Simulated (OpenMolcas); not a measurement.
# CH3BFN (SMILES FB1CN1): MP2/Ahlrichs_VDZ

What is the energy difference between two shapes of CH3BFN at MP2/Ahlrichs_VDZ? 

Program for the calculation: OpenMolcas 26.06.

13 further runs of the same task are left out: 2 that didn't finish, 11 set aside as unsound or not needed.

## Step 1: The molecule

CH3BFN: 7 atoms, total charge 0, spin state singlet. SMILES: `FB1CN1`. The coordinates come from a GFN2-xTB relaxation.

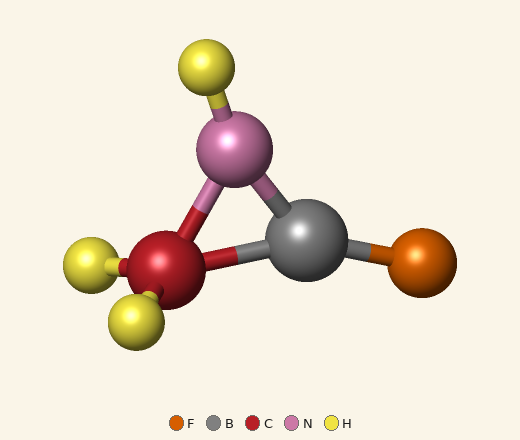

The structure, seen from a chosen angle (fluorine orange, boron grey, carbon red, nitrogen pink, hydrogen yellow).

## Step 2: A single-point energy at MP2/Ahlrichs_VDZ

Contents of mol.input:

```
* CH3BFN MP2
>>> EXPORT MOLCAS_PRINT=2

&gateway
 coord
 7
 angstrom
 F       -1.060140      -1.918940       0.542260
 B       -0.444800      -0.802660       0.217590
 C        0.395680       0.469850       0.455770
 N       -0.188460       0.008270      -0.827370
 H        1.480750       0.461370       0.504970
 H       -0.022300       1.389300       0.855990
 H       -0.160720       0.392820      -1.749210
 basis
 Ahlrichs_VDZ
 group
 NoSym

&seward

&scf
 prorbitals
 0

&mbpt2
 frozen
 4
```

On the command line:

```console
export MOLCAS_MEM=1860
pymolcas mol.input > mol.log
```

Standard output:

```text
--- Start Module: gateway ---
[...]
--- Stop Module: gateway /rc=_RC_ALL_IS_WELL_ ---
[...]
      Basis functions           42
[...]
--- Start Module: scf ---
[...]
       Convergence after  11 Iterations
[...]
::    Total SCF energy                               -217.9481806127
[...]
      Total spin, S                                     0.0000000000
[...]
      Total electronic charge=   30.000000
      Total            charge=   -0.000000
[...]
      Dipole Moment (debye):
      Origin of the operator (angstrom)=   -0.3662   -0.6315    0.1049
                   X=  9.6464E-01               Y=  1.9020E+00               Z= -9.7204E-01           Total=  2.3437E+00
      Quadrupole Moment (debye*angstrom):
[...]
--- Stop Module: scf /rc=_RC_ALL_IS_WELL_ ---
--- Start Module: mbpt2 ---
[...]
WARNING!
Default frozen orbitals as non valence orbitals is overwritten by user input.
Default values:   4
[...]
       Reference weight ( Cref**2 )         =        0.88894
::    Total MBPT2 energy                             -218.3137688993
[...]
      Total MBPT2 calculations                           0.04      0.05
--- Stop Module: mbpt2 /rc=_RC_ALL_IS_WELL_ ---
[...]
```

It took 1.7 s on 1 thread of Arm Neoverse V2, shared host; peak memory 0.37 GiB.

## Step 3: The distorted shape at the same level

Contents of mol.inp:

```
&GATEWAY
  Coord
  7
  angstrom
  F       -1.095962      -1.996877       0.526778
  B       -0.532725      -0.791060       0.266860
  C        0.376747       0.469690       0.499121
  N       -0.240458      -0.019052      -0.861651
  H        1.391782       0.468978       0.536997
  H       -0.048722       1.276436       0.806062
  H       -0.186925       0.330688      -1.781456
  Basis=Ahlrichs_VDZ
  Group=NoSym

&SEWARD

&SCF
  PrOrbitals=0

&MBPT2
  Frozen=4
```

On the command line:

```console
export MOLCAS_MEM=1860
pymolcas mol.inp > mol.log
```

Standard output:

```text
--- Start Module: gateway ---
[...]
--- Stop Module: gateway /rc=_RC_ALL_IS_WELL_ ---
[...]
      Basis functions           42
[...]
--- Start Module: scf ---
[...]
       Convergence after  11 Iterations
[...]
::    Total SCF energy                               -217.9255840969
[...]
      Total spin, S                                     0.0000000000
[...]
      Total electronic charge=   30.000000
      Total            charge=   -0.000000
[...]
      Dipole Moment (debye):
      Origin of the operator (angstrom)=   -0.4128   -0.6638    0.1089
                   X=  1.0154E+00               Y=  2.2749E+00               Z= -4.8657E-01           Total=  2.5383E+00
      Quadrupole Moment (debye*angstrom):
[...]
--- Stop Module: scf /rc=_RC_ALL_IS_WELL_ ---
--- Start Module: mbpt2 ---
[...]
WARNING!
Default frozen orbitals as non valence orbitals is overwritten by user input.
Default values:   4
[...]
       Reference weight ( Cref**2 )         =        0.88663
::    Total MBPT2 energy                             -218.2931544898
[...]
      Total MBPT2 calculations                           0.04      0.05
--- Stop Module: mbpt2 /rc=_RC_ALL_IS_WELL_ ---
[...]
```

Wall time 1.7 s (1 thread of Arm Neoverse V2, shared host); peak memory 0.38 GiB.

## Step 4: Summary of results

Level: MP2/Ahlrichs_VDZ, 4 core orbitals frozen.

```
                                                    quantity          value
                                   first shape: total energy  -218.31377 Eh
             first shape: dipole moment (mean-field density)         2.34 D
            first shape: HOMO energy (Hartree–Fock orbitals)      -11.27 eV
            first shape: LUMO energy (Hartree–Fock orbitals)        4.66 eV
          first shape: HOMO–LUMO gap (Hartree–Fock orbitals)       15.94 eV
    first shape: correlation energy (4 core orbitals frozen)     -365.6 mEh
                               distorted shape: total energy  -218.29315 Eh
         distorted shape: dipole moment (mean-field density)         2.54 D
        distorted shape: HOMO energy (Hartree–Fock orbitals)      -11.34 eV
        distorted shape: LUMO energy (Hartree–Fock orbitals)        4.14 eV
      distorted shape: HOMO–LUMO gap (Hartree–Fock orbitals)       15.48 eV
distorted shape: correlation energy (4 core orbitals frozen)     -367.6 mEh
                      energy change with the atoms displaced       0.561 eV
```

With the atoms displaced the energy rises by 0.56 eV (12.9 kcal/mol). The first shape isn't relaxed at this level, so the change isn't measured from a minimum. Mulliken charges (first shape) of the mean-field density run from -0.61 on N4 to +0.63 on B2.
